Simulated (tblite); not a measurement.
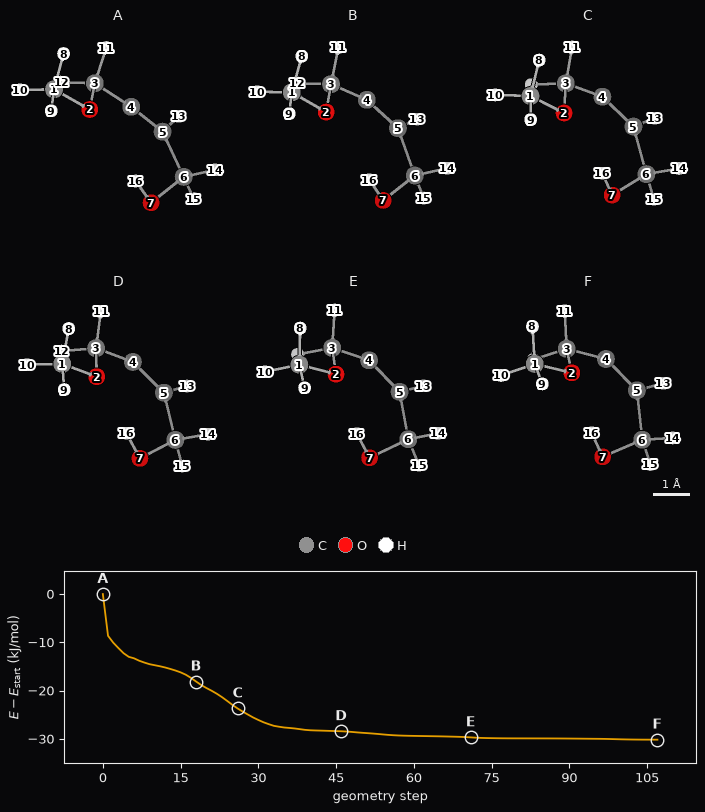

Frames of a relaxation of C5H9O2 (multiplicity 2), marked on the history of the run. Style: ball-and-stick. Shown from a free direction.

These are results of GFN2-xTB geometry optimisation, gas phase in tblite 0.8.0, not measurements. 

Describe the path.

The energy falls by 30.2 kJ/mol in 107 geometry steps. The largest moves after the best rigid fit, 0.64 Å, are those of H9 and H10. By element the largest moves are H 0.64 Å, O 0.63 Å, C 0.49 Å. Near-neighbour distances that change, for instance: C5–C6 1.500 → 1.538 Å, C1–O2 1.437 → 1.404 Å, C6–O7 1.418 → 1.388 Å, C3–C4 1.478 → 1.456 Å. Bond angles that change, for instance: C3–C4–C5 173.6° → 143.8°, C5–C6–H14 110.3° → 106.3°, C6–C5–H13 115.7° → 111.9°. Cost: 0.48 s on 1 thread of Arm Neoverse V2, on a shared host. From step 0 to 18: C4 moves most (0.25 Å), energy −18.1 kJ/mol. From step 18 to 26: H9 moves most (0.27 Å), energy −5.58 kJ/mol. From step 26 to 46: H16 moves most (0.26 Å), energy −4.72 kJ/mol. From step 46 to 71: H10 moves most (0.22 Å), energy −1.27 kJ/mol. From step 71 to 107: H13 moves most (0.20 Å), energy −0.47 kJ/mol.

```
step  E − E(0), kJ/mol
   0              0.00
   1             -8.65
   2            -10.06
   3            -11.19
   4            -12.25
   5            -13.00
   6            -13.30
   7            -13.80
   8            -14.19
   9            -14.52
  10            -14.74
  15            -16.21
  20            -19.47
  25            -22.95
  30            -26.08
  36            -27.73
  41            -28.25
  46            -28.41
  51            -28.80
  56            -29.23
  61            -29.39
  66            -29.49
  71            -29.68
  76            -29.86
  81            -29.89
  87            -29.90
  92            -29.94
  97            -30.00
 102            -30.12
 107            -30.16
```
